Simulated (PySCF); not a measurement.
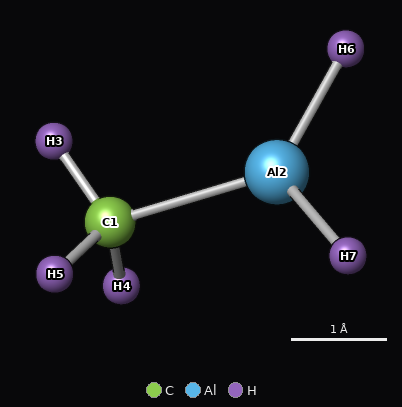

**Figure 1.** The structure as given in the input (ball-and-stick view, seen at a tilt; atoms are numbered from 1 in the order of the input). Sticks mark near contacts. Bond lengths as drawn: Al–C 1.95 Å, Al–H 1.59 Å and C–H 1.09 to 1.10 Å.

**CH5Al: single-point calculation**

The run: single-point calculation of CH5Al. Method and program: RPA/STO-6G, RHF (PySCF 2.14.0).

The geometry comes from this level: PBE0-D4/def2-TZVP.

The input (input.py):
```python
# [CH3][AlH2]
from pyscf import gto
from pyscf.gw.rpa import RPA

molecule = gto.M(
    atom='mol.xyz',
    max_memory=1860,
    basis='sto-6g',
    verbose=4,
)

mf = molecule.RHF()
mf.conv_tol = 1e-10
mf.kernel()
if not mf.converged:
    mf = mf.newton().run(mf.mo_coeff, mf.mo_occ)

rpa = RPA(mf, frozen=6)
rpa.kernel()
e_exx = mf.e_tot
etot = e_exx + rpa.e_corr
print(f'total energy: {etot:.8f} hartree')
```

File mol.xyz:
```
7
CH5Al
C     -0.448500    -0.695600    -0.355500
Al     0.562900     0.778300     0.424700
H     -1.063100    -1.219600     0.380800
H     -1.134400    -0.306400    -1.118200
H      0.193400    -1.425500    -0.855600
H      0.016000     1.549300     1.703400
H      1.934800     1.251600    -0.225400
```

Run as:
```bash
OMP_NUM_THREADS=1 python input.py
```

The program's output:
```
PySCF version 2.14.0

[INPUT] num. atoms = 7
[INPUT] num. electrons = 24
[INPUT] charge = 0
[INPUT] spin (= nelec alpha-beta = 2S) = 0
[INPUT] symmetry False subgroup None
[INPUT] Mole.unit = angstrom
[INPUT] Symbol           X                Y                Z      unit          X                Y                Z       unit  Magmom
[INPUT]  1 C     -0.448500000000  -0.695600000000  -0.355500000000 AA   -0.847542166867  -1.314493492247  -0.671797637283 Bohr   0.0
[INPUT]  2 Al     0.562900000000   0.778300000000   0.424700000000 AA    1.063726835518   1.470773842749   0.802566685103 Bohr   0.0
[INPUT]  3 H     -1.063100000000  -1.219600000000   0.380800000000 AA   -2.008967843025  -2.304709981520   0.719607708234 Bohr   0.0
[INPUT]  4 H     -1.134400000000  -0.306400000000  -1.118200000000 AA   -2.143705315707  -0.579012084567  -2.113091752489 Bohr   0.0
[INPUT]  5 H      0.193400000000  -1.425500000000  -0.855600000000 AA    0.365473032491  -2.693804590567  -1.616849672178 Bohr   0.0
[INPUT]  6 H      0.016000000000   1.549300000000   1.703400000000 AA    0.030235617993   2.927752684789   3.218959480584 Bohr   0.0
[INPUT]  7 H      1.934800000000   1.251600000000  -0.225400000000 AA    3.656242105808   2.365181217506  -0.425944268477 Bohr   0.0

nuclear repulsion = 50.6184517505669
number of shells = 13
number of NR pGTOs = 114
number of NR cGTOs = 19
basis = sto-6g
ecp = {}

******** <class 'pyscf.scf.hf.RHF'> ********
method = RHF
initial guess = minao
damping factor = 0
level_shift factor = 0
DIIS = <class 'pyscf.scf.diis.CDIIS'>
diis_start_cycle = 1
diis_space = 8
diis_damp = 0
SCF conv_tol = 1e-10
SCF conv_tol_grad = None
SCF max_cycles = 50
direct_scf = True
direct_scf_tol = 1e-13
Set gradient conv threshold to 1e-05
Initial guess from minao.
init E= -281.251987826015
  HOMO = -0.276036040371063  LUMO = 0.217612437038913  gap/eV = 13.43286
cycle= 1 E= -281.65129332431  delta_E= -0.399  |g|= 0.198  |ddm|= 2.66
  HOMO = -0.313366630452199  LUMO = 0.319563019957292  gap/eV = 17.22289
cycle= 2 E= -281.66905167431  delta_E= -0.0178  |g|= 0.0474  |ddm|= 0.367
  HOMO = -0.332740797068603  LUMO = 0.32761644965322  gap/eV = 17.96924
cycle= 3 E= -281.670278283036  delta_E= -0.00123  |g|= 0.0141  |ddm|= 0.0985
  HOMO = -0.329919963922444  LUMO = 0.327355098219019  gap/eV = 17.88537
cycle= 4 E= -281.670370063949  delta_E= -9.18e-05  |g|= 0.000789  |ddm|= 0.0299
  HOMO = -0.330398242140653  LUMO = 0.326672226649489  gap/eV = 17.87980
cycle= 5 E= -281.670370379406  delta_E= -3.15e-07  |g|= 0.000174  |ddm|= 0.00148
  HOMO = -0.33038909816881  LUMO = 0.326655644533556  gap/eV = 17.87910
cycle= 6 E= -281.670370398679  delta_E= -1.93e-08  |g|= 2.96e-05  |ddm|= 0.000376
  HOMO = -0.330391337299763  LUMO = 0.326654449187504  gap/eV = 17.87913
cycle= 7 E= -281.670370399348  delta_E= -6.69e-10  |g|= 2.33e-06  |ddm|= 8.22e-05
  HOMO = -0.330391491338952  LUMO = 0.326653486069181  gap/eV = 17.87910
cycle= 8 E= -281.670370399353  delta_E= -4.6e-12  |g|= 3.07e-07  |ddm|= 6.23e-06
  HOMO = -0.330391518570952  LUMO = 0.32665342850951  gap/eV = 17.87910
Extra cycle  E= -281.670370399352  delta_E= 4.55e-13  |g|= 1.12e-07  |ddm|= 6.21e-07
converged SCF energy = -281.670370399352
ETB for C: l = 0, exps = 0.28737311 * 2^n , n = 0..12
ETB for C: l = 1, exps = 0.28737311 * 2^n , n = 0..10
ETB for C: l = 2, exps = 0.28737311 * 2^n , n = 0..7
ETB for H: l = 0, exps = 0.200224856 * 2^n , n = 0..8
ETB for Al: l = 0, exps = 0.2041110872 * 2^n , n = 0..15
ETB for Al: l = 1, exps = 0.2041110872 * 2^n , n = 0..13
ETB for Al: l = 2, exps = 0.2041110872 * 2^n , n = 0..10

WARN: Even tempered Gaussians are generated as DF auxbasis for  C H Al

******** <class 'pyscf.gw.rpa.RPA'> ********
method = RPA
nocc = 6  nmo = 13
frozen orbitals = 6
mem_avail = 1734.04  mem_blk = 0.00  auxlen = 244

******** <class 'pyscf.df.df.DF'> ********
auxbasis = auxmol.basis = {'C': [[0, [np.float64(1177.08025856), 1]], [0, [np.float64(588.54012928), 1]], [0, [np.float64(294.27006464), 1]], [0, [np.float64(147.13503232), 1]], [0, [np.float64(73.56751616), 1]], [0, [np.float64(36.78375808), 1]], [0, [np.float64(18.39187904), 1]], [0, [np.float64(9.19593952), 1]], [0, [np.float64(4.59796976), 1]], [0, [np.float64(2.29898488), 1]], [0, [np.float64(1.14949244), 1]], [0, [np.float64(0.57474622), 1]], [0, [np.float64(0.28737311), 1]], [1, [np.float64(294.27006464), 1]], [1, [np.float64(147.13503232), 1]], [1, [np.float64(73.56751616), 1]], [1, [np.float64(36.78375808), 1]], [1, [np.float64(18.39187904), 1]], [1, [np.float64(9.19593952), 1]], [1, [np.float64(4.59796976), 1]], [1, [np.float64(2.29898488), 1]], [1, [np.float64(1.14949244), 1]], [1, [np.float64(0.57474622), 1]], [1, [np.float64(0.28737311), 1]], [2, [np.float64(36.78375808), 1]], [2, [np.float64(18.39187904), 1]], [2, [np.float64(9.19593952), 1]], [2, [np.float64(4.59796976), 1]], [2, [np.float64(2.29898488), 1]], [2, [np.float64(1.14949244), 1]], [2, [np.float64(0.57474622), 1]], [2, [np.float64(0.28737311), 1]]], 'H': [[0, [np.float64(51.257563136), 1]], [0, [np.float64(25.628781568), 1]], [0, [np.float64(12.814390784), 1]], [0, [np.float64(6.407195392), 1]], [0, [np.float64(3.203597696), 1]], [0, [np.float64(1.601798848), 1]], [0, [np.float64(0.800899424), 1]], [0, [np.float64(0.400449712), 1]], [0, [np.float64(0.200224856), 1]]], 'Al': [[0, [np.float64(6688.3121053696), 1]], [0, [np.float64(3344.1560526848), 1]], [0, [np.float64(1672.0780263424), 1]], [0, [np.float64(836.0390131712), 1]], [0, [np.float64(418.0195065856), 1]], [0, [np.float64(209.0097532928), 1]], [0, [np.float64(104.5048766464), 1]], [0, [np.float64(52.2524383232), 1]], [0, [np.float64(26.1262191616), 1]], [0, [np.float64(13.0631095808), 1]], [0, [np.float64(6.5315547904), 1]], [0, [np.float64(3.2657773952), 1]], [0, [np.float64(1.6328886976), 1]], [0, [np.float64(0.8164443488), 1]], [0, [np.float64(0.4082221744), 1]], [0, [np.float64(0.2041110872), 1]], [1, [np.float64(1672.0780263424), 1]], [1, [np.float64(836.0390131712), 1]], [1, [np.float64(418.0195065856), 1]], [1, [np.float64(209.0097532928), 1]], [1, [np.float64(104.5048766464), 1]], [1, [np.float64(52.2524383232), 1]], [1, [np.float64(26.1262191616), 1]], [1, [np.float64(13.0631095808), 1]], [1, [np.float64(6.5315547904), 1]], [1, [np.float64(3.2657773952), 1]], [1, [np.float64(1.6328886976), 1]], [1, [np.float64(0.8164443488), 1]], [1, [np.float64(0.4082221744), 1]], [1, [np.float64(0.2041110872), 1]], [2, [np.float64(209.0097532928), 1]], [2, [np.float64(104.5048766464), 1]], [2, [np.float64(52.2524383232), 1]], [2, [np.float64(26.1262191616), 1]], [2, [np.float64(13.0631095808), 1]], [2, [np.float64(6.5315547904), 1]], [2, [np.float64(3.2657773952), 1]], [2, [np.float64(1.6328886976), 1]], [2, [np.float64(0.8164443488), 1]], [2, [np.float64(0.4082221744), 1]], [2, [np.float64(0.2041110872), 1]]]}
Lowest orbital energy difference:  6.5704e-01
E(RPA) = -281.793913808264  E_corr = -0.121708225917446  E_hf = -281.672205582347
total energy: -281.79207863 hartree
```

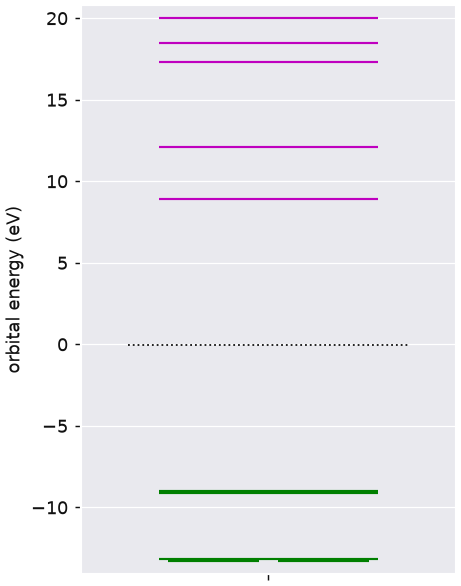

**Figure 2.** Orbital energies near the frontier (SCF reference); the dotted line parts filled from empty levels, and levels within 0.02 eV of each other stand side by side. Highest filled −8.99 eV, lowest empty 8.89 eV, 17.88 eV apart.

Key numbers:

```tsv
quantity	value
outcome	converged
total energy	−281.792079 hartree
SCF energy	−281.670370 hartree
correlation energy	−0.121708 hartree
basis functions	19
HOMO of the SCF reference	−8.99 eV
LUMO of the SCF reference	8.89 eV
hardware	1 thread of Arm Neoverse V1, 24 GiB of memory available, shared host
wall time	1.1 s
peak memory	0.12 GiB
```
